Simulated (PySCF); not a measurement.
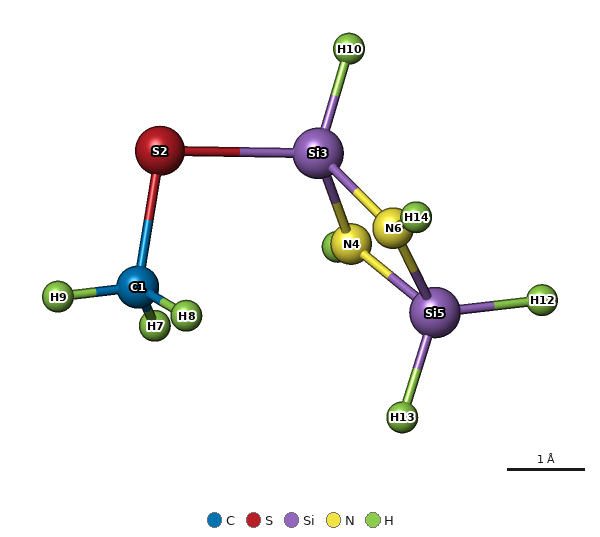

**Figure 1.** The input geometry (ball-and-stick view, seen at a tilt; atoms are numbered from 1 in the order of the input). Bond lengths as drawn: C–H 1.08 Å, C–S 1.82 Å, H–N 1.00 Å, H–Si 1.45 to 1.46 Å, N–Si 1.74 Å and S–Si 2.13 Å.

# Run report: CH₈N₂SSi₂, spin–spin coupling calculation

The run: spin–spin coupling calculation of CH₈N₂SSi₂, SMILES CS[SiH]1N[SiH2]N1. Method and program: OPBE/Sadlej pVTZ indirect spin-spin coupling, non-relativistic, gas phase (PySCF 2.14.0).

Some settings of this run were made unusual or wrong on purpose. The geometry comes from this level: GFN2-xTB. Figures and captions count atoms from 1; the log counts them from 0 in places.

**Input**
```
{"job": {"kind": "j", "xc": "OPBE", "basis": "Sadlej pVTZ", "scf": {"max_cycle": 64}}, "charge": 0, "multiplicity": 1}
C      2.230785     0.223713    -0.101556
S      1.874253     0.135866     1.683266
Si    -0.247877    -0.073136     1.612274
N     -0.817916    -1.241968     0.459770
Si    -1.744532    -0.130187    -0.507942
N     -1.052443     1.054801     0.563470
H      1.889270    -0.689400    -0.577629
H      1.721038     1.082401    -0.525819
H      3.305299     0.328514    -0.207469
H     -0.711382    -0.184092     2.980317
H     -0.781882    -2.243398     0.467307
H     -3.187369    -0.281216    -0.370501
H     -1.257295    -0.020414    -1.878219
H     -1.220627     2.038043     0.660590
```

The first line tells a small driver script what to run in PySCF; the rest is the geometry in Å.

Launched with:
```bash
OMP_NUM_THREADS=1 python <driver script> task.json out
```

**The program's output**
```
final grid: 111768 points
cycle   1  E = -1129.4356328595  dE =  6.081e-01  |g| = 7.702e-01  |ddm| = 1.274e+01
cycle   2  E = -1128.9749493528  dE =  4.607e-01  |g| = 1.544e+00  |ddm| = 3.870e+00
cycle   3  E = -1129.5645749875  dE = -5.896e-01  |g| = 1.588e-01  |ddm| = 2.587e+00
cycle   4  E = -1129.5701728491  dE = -5.598e-03  |g| = 8.579e-02  |ddm| = 6.436e-01
cycle   5  E = -1129.5723433224  dE = -2.170e-03  |g| = 1.980e-02  |ddm| = 2.420e-01
cycle   6  E = -1129.5724748470  dE = -1.315e-04  |g| = 5.281e-03  |ddm| = 7.251e-02
cycle   7  E = -1129.5724836858  dE = -8.839e-06  |g| = 1.974e-03  |ddm| = 1.877e-02
cycle   8  E = -1129.5724848365  dE = -1.151e-06  |g| = 4.149e-04  |ddm| = 6.142e-03
cycle   9  E = -1129.5724848773  dE = -4.086e-08  |g| = 1.229e-04  |ddm| = 2.156e-03
cycle  10  E = -1129.5724848816  dE = -4.246e-09  |g| = 3.562e-05  |ddm| = 4.531e-04
cycle  11  E = -1129.5724848820  dE = -3.638e-10  |g| = 1.096e-05  |ddm| = 1.372e-04
converged SCF energy = -1129.5724848820

Indirect spin-spin couplings (Hz)
  i      j    bonds     total        FC       PSO       DSO        SD
  0 C    1 S    1    -16.384   -18.161     1.740     0.037         -
  0 C    2 Si   2      1.731     1.528     0.178    -0.017     0.042
  0 C    3 N    3     -0.456    -0.468     0.027    -0.016     0.001
  0 C    5 N    3     -0.388    -0.397     0.024    -0.015     0.001
  0 C    6 H    1    113.908   112.810     0.273     0.825         -
  0 C    7 H    1    113.996   112.897     0.275     0.824         -
  0 C    8 H    1    115.272   114.102     0.421     0.749         -
  0 C    9 H    3      1.469     1.793     0.117    -0.440         -
  1 S    2 Si   1     31.942    27.158     5.546    -0.026    -0.736
  1 S    3 N    2     -0.125    -0.016     0.014     0.002    -0.124
  1 S    4 Si   3      0.167     0.270    -0.003     0.014    -0.113
  1 S    5 N    2     -0.146    -0.029     0.007     0.002    -0.126
  1 S    6 H    2     -0.055    -0.422     0.396    -0.028         -
  1 S    7 H    2     -0.049    -0.415     0.395    -0.029         -
  1 S    8 H    2      5.837     5.348     0.523    -0.035         -
  1 S    9 H    2     14.012    14.404    -0.355    -0.038         -
  1 S   10 H    3     -0.146    -0.135     0.043    -0.054         -
  1 S   11 H    4      0.458     0.582    -0.024    -0.100         -
  1 S   13 H    3     -0.146    -0.138     0.046    -0.055         -
  2 Si   3 N    1      9.702    11.528    -2.011     0.065     0.120
  2 Si   4 Si   2     -2.715    -2.945    -0.042     0.003     0.270
  2 Si   5 N    1      9.688    11.516    -2.010     0.065     0.118
  2 Si   6 H    3     -2.438    -2.509     0.124    -0.107     0.055
  2 Si   7 H    3     -2.395    -2.471     0.125    -0.105     0.056
  2 Si   8 H    3     -9.711    -9.838    -0.129     0.269    -0.013
  2 Si   9 H    1   -225.377  -226.535     1.622    -0.505     0.040
  2 Si  10 H    2     -3.311    -3.637     0.209     0.321    -0.205
  2 Si  11 H    3     -2.565    -2.824    -0.015     0.225     0.049
  2 Si  12 H    3     -3.300    -3.583    -0.031     0.270     0.044
  2 Si  13 H    2     -3.343    -3.670     0.209     0.322    -0.205
  3 N    4 Si   1      9.093    10.492    -1.631     0.055     0.177
  3 N    5 N    2      8.253     8.349    -0.130     0.010     0.024
  3 N    6 H    4     -0.282    -0.194     0.098    -0.185    -0.002
  3 N    7 H    4     -0.204    -0.172    -0.000    -0.025    -0.006
  3 N    9 H    2     -2.679    -2.804     0.010     0.111     0.004
  3 N   10 H    1    -67.217   -63.923    -2.262    -0.482    -0.550
  3 N   11 H    2     -1.936    -2.032    -0.010     0.098     0.008
  3 N   12 H    2     -2.845    -2.927    -0.007     0.084     0.006
  3 N   13 H    3    -10.644   -10.721    -0.196     0.275    -0.001
  4 Si   5 N    1      9.084    10.481    -1.631     0.055     0.178
  4 Si   6 H    5     -0.292    -0.252     0.023    -0.098     0.035
  4 Si   7 H    5     -0.303    -0.262     0.025    -0.102     0.036
  4 Si   8 H    5     -0.281    -0.338    -0.129     0.168     0.018
  4 Si   9 H    3     -1.003    -1.261    -0.077     0.286     0.050
  4 Si  10 H    2     -4.384    -4.463     0.021     0.386    -0.328
  4 Si  11 H    1   -193.280  -194.486     1.481    -0.365     0.090
  4 Si  12 H    1   -194.768  -195.894     1.424    -0.375     0.077
  4 Si  13 H    2     -4.375    -4.456     0.022     0.386    -0.327
  5 N    6 H    4     -0.202    -0.172    -0.003    -0.021    -0.006
  5 N    7 H    4     -0.300    -0.213     0.095    -0.179    -0.003
  5 N    9 H    2     -2.752    -2.878     0.010     0.112     0.004
  5 N   10 H    3    -10.633   -10.711    -0.196     0.275    -0.001
  5 N   11 H    2     -1.953    -2.050    -0.009     0.097     0.008
  5 N   12 H    2     -2.830    -2.912    -0.008     0.084     0.005
  5 N   13 H    1    -67.239   -63.948    -2.262    -0.481    -0.549
  6 H    7 H    2    -11.446   -11.383     2.046    -2.109         -
  6 H    8 H    2    -13.156   -12.954     2.209    -2.411         -
  6 H    9 H    4     -1.481    -0.469     0.518    -1.531         -
  6 H   10 H    5      0.423     0.011    -0.371     0.783         -
  6 H   11 H    6     -0.645     0.008     0.331    -0.983         -
  6 H   12 H    6      0.560     0.023    -0.608     1.146         -
  6 H   13 H    5     -0.285     0.003     0.719    -1.006         -
  7 H    8 H    2    -13.133   -12.929     2.212    -2.416         -
  7 H    9 H    4     -1.516    -0.493     0.528    -1.551         -
  7 H   10 H    5     -0.266     0.005     0.706    -0.977         -
  7 H   11 H    6     -0.645     0.012     0.329    -0.985         -
  7 H   12 H    6      0.572     0.021    -0.629     1.179         -
  7 H   13 H    5      0.389     0.008    -0.321     0.702         -
  8 H    9 H    4      0.993     1.867     0.781    -1.655         -
  8 H   10 H    5     -0.245     0.028     0.674    -0.947         -
  8 H   11 H    6     -0.540     0.031     0.604    -1.175         -
  8 H   13 H    5     -0.255     0.028     0.680    -0.963         -
  9 H   10 H    3     -1.012    -0.507     0.662    -1.166         -
  9 H   11 H    4     -0.984    -0.632     0.266    -0.618         -
  9 H   12 H    4      2.352     3.582     0.744    -1.975         -
  9 H   13 H    3     -1.025    -0.517     0.664    -1.172         -
 10 H   11 H    3     -0.832    -0.333     0.719    -1.218         -
 10 H   12 H    3     -1.258    -0.671     0.820    -1.406         -
 10 H   13 H    4      9.279    10.272     2.032    -3.025         -
 11 H   12 H    2     29.377    31.139     0.604    -2.365         -
 11 H   13 H    3     -0.823    -0.330     0.715    -1.208         -
 12 H   13 H    3     -1.262    -0.672     0.822    -1.412         -
```

**What the run reported**

```json
{"quantity": "outcome", "value": "converged"}
{"quantity": "total energy", "value": "−1129.572485 hartree"}
{"quantity": "HOMO", "value": "−5.56 eV"}
{"quantity": "LUMO", "value": "−1.18 eV"}
{"quantity": "dipole moment", "value": "1.72 D"}
{"quantity": "hardware", "value": "1 CPU thread, shared host"}
{"quantity": "wall time", "value": "52 s"}
{"quantity": "peak memory", "value": "0.75 GiB"}
```

**Diagnosis**

Some settings of this run were drawn to be unusual or wrong. It converged; results that depend on the unusual settings are not reference values.

Hardware used: one thread of Arm Neoverse V2. The machine was shared with other jobs.
